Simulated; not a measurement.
ClGeH3S3

```xyz
8

S    -1.2220    1.3711    1.2017
Ge    0.1452    0.2779   -0.1373
S     1.9367   -0.0771    1.0963
S    -0.6830   -1.5721   -1.0145
Cl    0.5781    1.4553   -1.8852
H    -2.0824    1.6431    0.2051
H     2.3707   -1.0566    0.2847
H    -0.9511   -2.0988    0.1934
```

Geometry: PBE0-D4/def2-TZVP.

Computed with RKS PBE0-D4/def2-TZVPP.

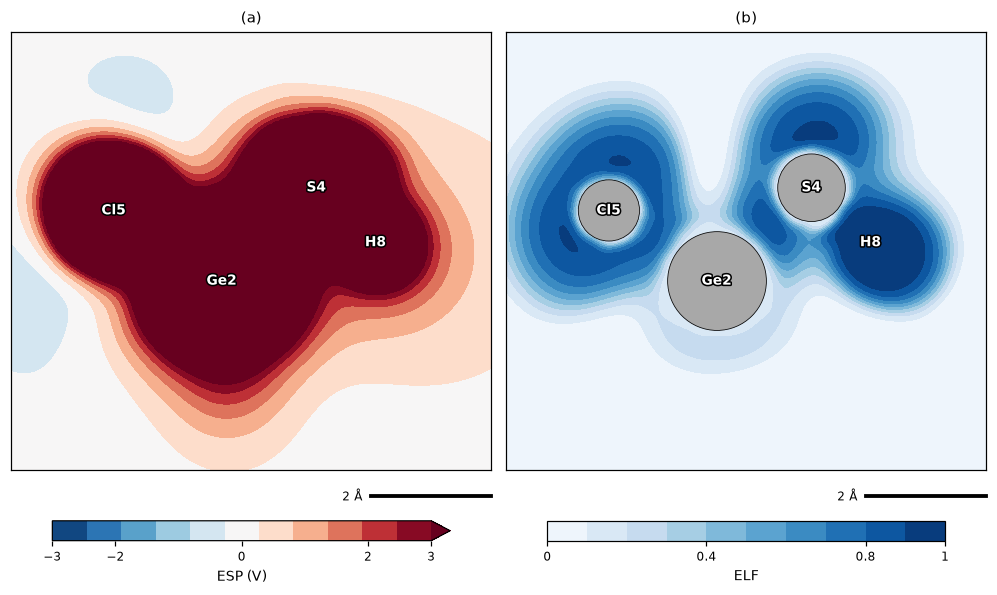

Figure 1. (a) electrostatic potential; (b) ELF on the plane of atoms Ge2, S4 and H8. Grey discs cover the atomic cores in the ELF map.

Question: What do the fields say about this system?

Answer: Atoms in the plane: Ge, S, Cl and H.
Ge–Cl (2.15 Å): the ELF peaks at about 0.85 in the valence shell of Cl, 0.9 Å from its nucleus, and is about 0.70 at the midpoint.
Ge–S (2.21 Å): the ELF peaks at about 0.85 in the valence shell of S, 0.9 Å from its nucleus, and is about 0.80 at the midpoint.
S–H (1.34 Å): the ELF climbs to about 1 towards the hydrogen, as it does in any bond to H.
The ELF also peaks beside Cl5 and S4, away from the bonds: lone-pair regions.
In this plane, outside the dense part of the molecule, the potential is most negative (−0.5 V) near Cl5.

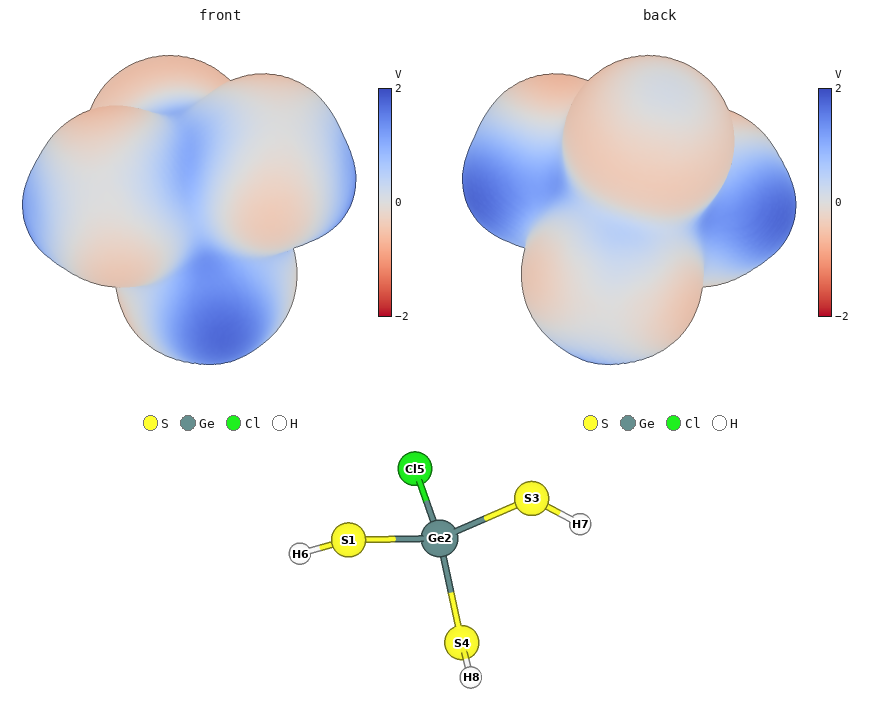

Figure 2. The molecular electrostatic potential painted on the density surface at 0.002 e/bohr³, seen from the front and from behind; red is negative and blue positive. The bare structure is drawn below in the same view.

Question: Which sites attract a positive test charge, and which a negative one?

Answer: A positive charge is drawn to the negative regions and a negative charge to the positive ones. The most negative region (about −0.5 V) lies over S1 and S3, the most positive (about +1.7 V) over H6, H7 and H8.

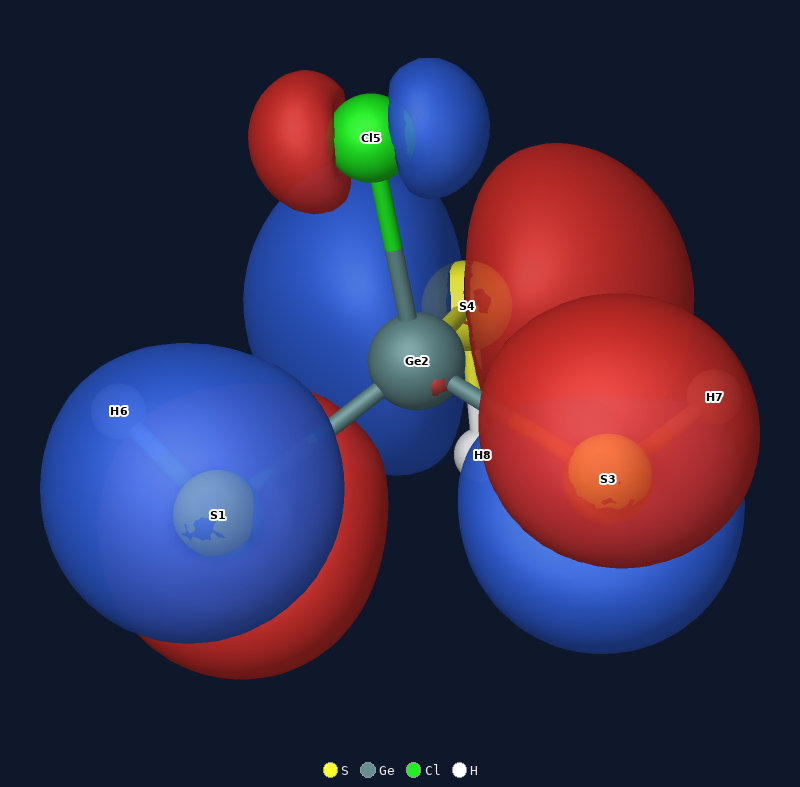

Figure 3. The HOMO at ±0.06 Å⁻³ᐟ² (red and blue are the two phases), seen from one side.

Question: What is the character of this orbital?

Answer: By Hirshfeld shares it lies mainly on S4 (about 40 %), S1 (about 30 %) and S3 (about 20 %); largely a combination of lone pairs on S4, S1 and S3. Its energy is −7.72 eV.

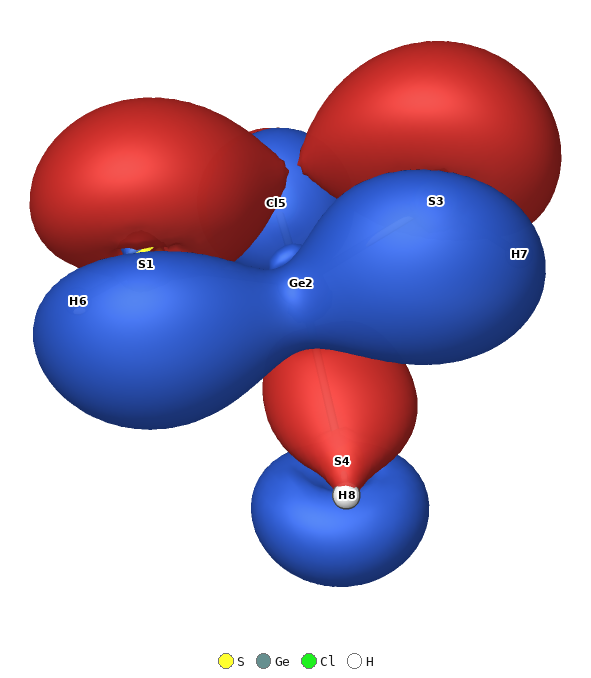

Figure 4. The HOMO−1 at ±0.06 Å⁻³ᐟ² (red and blue are the two phases), seen across its widest extent.

Question: Describe this orbital and give its energy.

Answer: It lies mainly on S3 (about 40 %), S1 (about 35 %), S4 (about 10 %), Ge2 (about 10 %) and Cl5 (about 5 %); largely a combination of lone pairs on S3, S1, S4 and Cl5. Its energy is −8.10 eV.

The PBE0-D4/def2-TZVPP single point behind this (8 atoms in its input) took 17 s (wall time) on 4 threads of Intel Xeon at 2.5 GHz. Launch command: `dft run in.yaml --threads 4 --pin off --events-out ev --progress --plain --max-ram 10444MiB`. The host was shared with other jobs. The program was a development build.
